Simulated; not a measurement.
# Single-point calculation, with input and output: F

The run: single-point calculation of F (P6₃/mmc, 2 atoms in the cell). Method and program: DFT, PBE, dispersion d3bjatm, plane waves, PAW, no spin polarisation.

Figures and captions count atoms from 1; the log counts them from 0 in places.

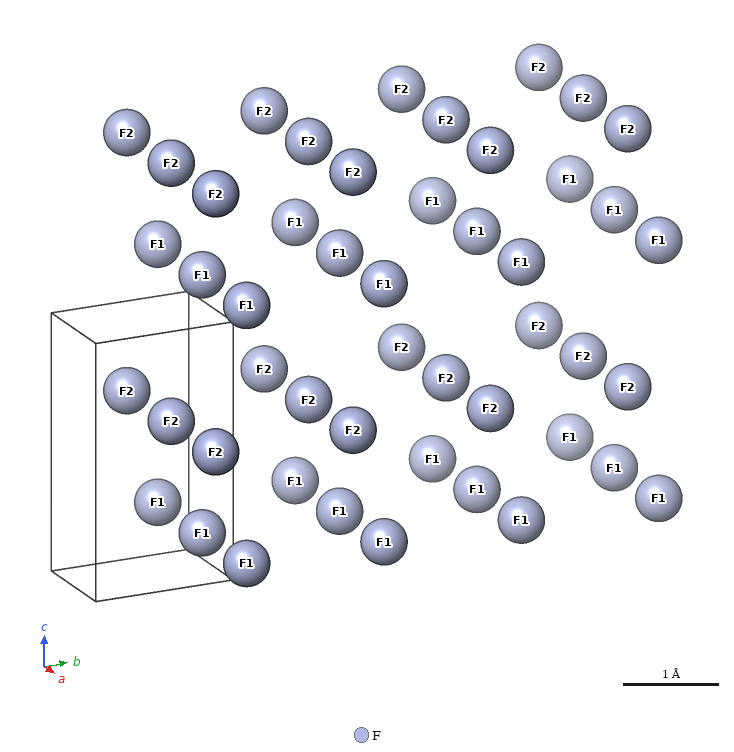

Fig. 1: The structure as given in the input (ball-and-stick view of the cell of the calculation, repeated 3 × 4 × 2, seen slightly off an axis; atoms are numbered from 1 in the order of the input). An atom can appear more than once, as a periodic image.

## Input
```yaml
crystal:
  lattice:
    - [1.9989023011, 0.0, 0.0]
    - [-0.9994511506, 1.7311001724, 0.0]
    - [0.0, 0.0, 2.7597171071]
  atoms:
    - { symbol: F, position: [0.3333333333, 0.6666666667, 0.25] }
    - { symbol: F, position: [0.6666666667, 0.3333333333, 0.75] }
kpoints:
  mp_grid: { grid: [18, 18, 10] }
scf:
  occupations: { method: tetrahedron }
hamiltonian:
  xc: pbe
  pseudopotentials: { kind: paw }
  dispersion: d3bjatm
output:
  forces: true
  stress: true
  eigenvalues: true
  populations: true
  write_density: true
  write_potential: true
  elf: true
  volumetric_format: npy
```

Hardware: 1 thread of Intel Xeon (Granite Rapids), 32 GiB of memory available, shared host.

Run as:
```bash
dft run input.yaml --threads 1 --pin off --max-ram 2048MiB --backend cpu --events-out ev --progress --plain --runs-dir out
```

## The program's output
```
Warning: output.forces, output.stress, relax.cell or npt_langevin: where a Kohn–Sham band that disperses or a degenerate level is filled in part under the method tetrahedron, the forces or the stress that this run publishes need not agree with its energy (scf.occupations.method in the input reference, under Limitations); prefer a smearing scheme for the forces or the stress
Engine: dft, x86_64-unknown-linux-gnu
Pseudopotentials: kind: paw
Pseudopotential: F, paw, valence charge 7, recommended cutoff 420 eV (normal), F.paw
Functional definition: PBE
  parameter kappa = 0.804
  parameter beta = 0.06672455060314922
  exchange = pbe_x(kappa = kappa, mu = beta*pi^2/3)
  correlation = pbe_c(beta = beta)
Crystal: 2 atoms, lattice volume = 9.549 Å³
Basis set: ecut = 420 eV, 183 PW (Γ), exchange–correlation on 30×30×40 points (8 copies of the dense FFT grid, shifted against one another)
Bands: 11, of which v1, the nominal top of the filled ones, is band 7 counted from 1 (6 counted from 0)
Symmetry: 24 space group operations
Space group: P63/mmc (ITA 194), of the structure as read, at distance tolerance 2.1e-5 Å
k-points: 222 of 3240
Non-local potential: F, projectors of the file, l = 0: 2, l = 1: 2, l = 2: 1
PAW form: soft (Blöchl's): semilocal exchange-correlation on the pseudo side does not see the compensation charge
PAW one-centre angular grid: F, 110 points (default); XC on 64 Gauss nodes
Initial density: superposition of atomic densities (neutral atoms: chi_scale 0, normalization atom), corrected by the library's trained network
Initial wavefunctions: pseudopotential atomic-orbital guess
Functional: x = pbe(κ = 0.804, μ = 0.2195149727645171), c = pbe(β = 0.06672455060314922)
SCF iter   1: F=—  HF=-1604.871695 eV  |F-HF|=—  |Δ(HF+E_count)|=         —  Δρ=3.21e-2  dr2=1.92e-2  ethr=1.77e-3  ⟨swp⟩=5.3  Hψ=12789  notcnv=0
preconditioner: auto → none  [metal: no gap  n_scr=2 (ndim 8)  ℏωp=45.0 eV  f_vac=0.000  sad-step TF]
SCF iter   2: F=—  HF=-1604.876508 eV  |F-HF|=—  |Δ(HF+E_count)|=   4.81e-3  Δρ=1.45e-2  dr2=4.27e-3  ethr=1.37e-4  ⟨swp⟩=2.0  Hψ=4959  notcnv=0  defer=21
SCF iter   3: F=—  HF=-1604.879404 eV  |F-HF|=—  |Δ(HF+E_count)|=   2.90e-3  Δρ=9.81e-4  dr2=1.30e-5  ethr=3.05e-5  ⟨swp⟩=3.0  Hψ=4721  notcnv=0  defer=21
SCF iter   4: F=—  HF=-1604.879383 eV  |F-HF|=—  |Δ(HF+E_count)|=   2.19e-5  Δρ=3.40e-4  dr2=4.39e-6  ethr=9.27e-8  ⟨swp⟩=2.2  Hψ=4888  notcnv=0  defer=21
SCF iter   5: F=—  HF=-1604.879381 eV  |F-HF|=—  |Δ(HF+E_count)|=   1.85e-6  Δρ=9.36e-5  dr2=3.01e-7  ethr=3.13e-8  ⟨swp⟩=2.6  Hψ=4492  notcnv=0  defer=21
SCF iter   6: F=-1604.879380 eV  HF=-1604.879380 eV  |F-HF|=5.78e-11  |Δ(HF+E_count)|=   2.51e-7  Δρ=2.98e-6  dr2=2.94e-10  ethr=7.14e-10  ⟨swp⟩=7.2  Hψ=12665  notcnv=0
SCF 1 converged in 6 iterations: F = -1604.879380 eV  dr2 = 2.94e-10
  greatest PAW one-centre occupation: 0.963 electrons in one spin orbital (limit 2), on the F atom at site 1 (counted from 0), in its partial waves of l = 0
SCF converged after 6 iterations
Stability not checked: this state was not tested for a lower state beside it, because cold or Methfessel-Paxton smearing, or corrected tetrahedra, fill the levels in a way that the test cannot read (fill_not_monotonic; see scf.lower_state_search)
Free energy (F): -1604.879380 eV
Harris-Foulkes:  -1604.879380 eV  (|F-HF|=5.78e-11)
Internal energy: -1604.878694 eV  (E = F + TS)
E sigma→0 (E₀):  -1604.879380 eV
Entropy (-TS):   -0.000687 eV (-0.343 meV/atom)
Fermi energy:    12.453650 eV
--- Per-component energies (eV) ---
  E_band       = 31.252889
  E_kinetic    = 424.361524
  E_local      = -618.851039  (includes V_loc(G=0)·N_el)
  E_nonlocal   = 150.809484
  E_hartree    = 206.332023
  E_xc         = -160.803156
  E_vxc        = -206.713028  (∫ρ·V_xc dr)
  E_paw        = -400.318930  (= ΣΔE_a)
  E_vpaw       = -131.022610  (= ΣTr[D̂ρ^β])
  E_aug_tail   = 0.004105  (compensation charges beyond the density's cutoff)
  E_ewald      = -1206.226737
  E_disp       = -0.185969  (pairwise vdW)
  E_smearing   = -0.000687  (= −TS)
  E_closure    = 0.000000  (closes the sum)
  Σ components = -1604.879380   (vs F -1604.879380, Δ=0.00e0)
--- Forces (eV/Å), atoms counted from 1 ---
  atom   1  F      0.00000000    -0.00000000     0.00000000
  atom   2  F     -0.00000000     0.00000000     0.00000000
  max |Σ_I F_I| component: 2.31e-18 eV/Å
--- Stress (GPa, compression-positive) ---
      277.649735       0.000000       0.000000
        0.000000     277.649735       0.000000
        0.000000       0.000000     276.575532
  P = ⅓ Tr σ = 277.2917 GPa (2772.917 kbar)
--- Band table (eV; the first three rows and the last of 222) ---
  k-point 0: bands = ["-18.1264", "-8.4500", "1.1588", "10.8665", "10.8665", "13.1437", "13.1437", "14.7918", "36.4528", "36.5341", "48.5434"]
  k-point 1: bands = ["-17.9844", "-8.9788", "1.7770", "10.9217", "10.9217", "13.0882", "13.0882", "14.5323", "36.6078", "36.7494", "48.3849"]
  k-point 2: bands = ["-17.5608", "-10.2460", "3.3026", "11.0798", "11.0798", "12.9258", "12.9258", "13.7788", "37.0397", "37.3425", "48.0273"]
  k-point 221: bands = ["-9.7172", "-9.7172", "2.6291", "2.6291", "5.7743", "5.7743", "13.4115", "13.4115", "39.3887", "39.3887", "46.9960"]
--- Löwdin populations: 2 sites ---
  site symbol       q [e]
     0      F      6.9854
     1      F      6.9854
  spilling = 0.002086 (of n_electrons = 14.000000)
```

## File populations.tsv
```
# site	symbol	l	j	q
# orbitals = lowdin
# n_electrons = 14.000000
# spilling = 0.002086
0	F	0_2S	-	1.995116
0	F	1_2P	-	4.990285
1	F	0_2S	-	1.995116
1	F	1_2P	-	4.990285
```

## File rho_z.tsv
```
# z_ang	rho[e/angstrom^3]
# format = dft-planar-average/11
# lattice	1.998902301	0.000000000	0.000000000
# lattice	-0.999451151	1.731100172	0.000000000
# lattice	0.000000000	0.000000000	2.759717107
# sites	2
# site	9	-0.000000000	1.154066782	0.689929277
# site	9	0.999451151	0.577033391	2.069787830
0.000000	5.670793e-1
0.137986	6.905444e-1
0.275972	1.080317e0
0.413958	1.689105e0
0.551943	2.301277e0
0.689929	2.570966e0
0.827915	2.301277e0
0.965901	1.689105e0
1.103887	1.080317e0
1.241873	6.905444e-1
1.379859	5.670793e-1
1.517844	6.905444e-1
1.655830	1.080317e0
1.793816	1.689105e0
1.931802	2.301277e0
2.069788	2.570966e0
2.207774	2.301277e0
2.345760	1.689105e0
2.483745	1.080317e0
2.621731	6.905444e-1
```

## File v_z.tsv
```
# z_ang	v_es[eV]	v_tot[eV]
# format = dft-planar-average/11
# xc	pbe
# density_cutoff_ev	1680
# datasets	F=:simpson_from_first_knot:soft
# lattice	1.998902301	0.000000000	0.000000000
# lattice	-0.999451151	1.731100172	0.000000000
# lattice	0.000000000	0.000000000	2.759717107
# sites	2
# site	9	-0.000000000	1.154066782	0.689929277
# site	9	0.999451151	0.577033391	2.069787830
0.000000	1.263721e1	5.878952e-1
0.137986	1.005502e1	-2.576268e0
0.275972	5.785400e0	-8.190478e0
0.413958	2.204544e0	-1.313403e1
0.551943	-1.349595e-1	-1.641540e1
0.689929	-8.068532e-1	-1.742909e1
0.827915	-1.349595e-1	-1.641540e1
0.965901	2.204544e0	-1.313403e1
1.103887	5.785400e0	-8.190478e0
1.241873	1.005502e1	-2.576268e0
1.379859	1.263721e1	5.878952e-1
1.517844	1.005502e1	-2.576268e0
1.655830	5.785400e0	-8.190478e0
1.793816	2.204544e0	-1.313403e1
1.931802	-1.349595e-1	-1.641540e1
2.069788	-8.068532e-1	-1.742909e1
2.207774	-1.349595e-1	-1.641540e1
2.345760	2.204544e0	-1.313403e1
2.483745	5.785400e0	-8.190478e0
2.621731	1.005502e1	-2.576268e0
```

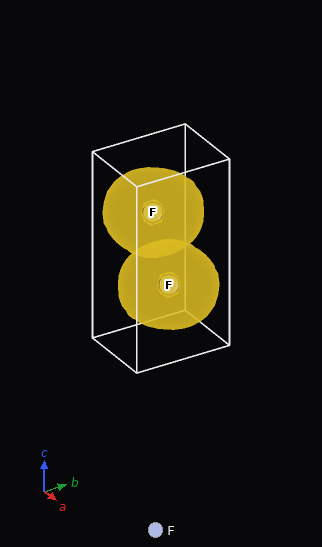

Fig. 2: Isosurface of the electron localisation function at 0.6 (yellow), seen slightly off an axis. Core shells and regions of very low density are left out. Sticks mark near contacts. The outline is the cell set on symmetry axes. The fields are those of the smooth PAW valence density.

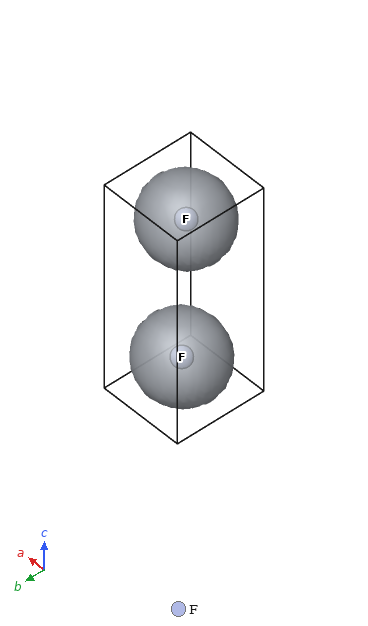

Fig. 3: Isosurface of the valence pseudo-density at 1.5 e/Å³ (grey), seen at an oblique angle. Sticks mark near contacts. The outline is the cell set on symmetry axes. At this value the density breaks into separate islands; it holds about 70 % of the electrons treated as valence. It is pinched off along the F–F (1.80 Å) contacts. On the grid the lowest density along these lines, outside the cores, is 0.66 e/Å³ (F–F, 1.80 Å).

## Results in brief

- outcome: converged
- space group (tolerance 0.01 Å): P6₃/mmc (194)
- electrons treated: 14
- free energy: −1604.8794 eV
- Fermi energy: 12.454 eV
- pressure: 277.29 GPa
- largest force (length of the vector): under 0.001 eV/Å
- wall time: 1.8 s
- peak memory: 0.31 GiB

## Remarks

Settings chosen away from the usual ones: scf.occupations.width = null, scf.occupations.method = "tetrahedron", hamiltonian.dispersion = "d3bjatm". The program warns: forces and stress from tetrahedron occupations may miss the slope of the energy. The cell is under a pressure of 277 GPa at this level, so it is not at its equilibrium volume.
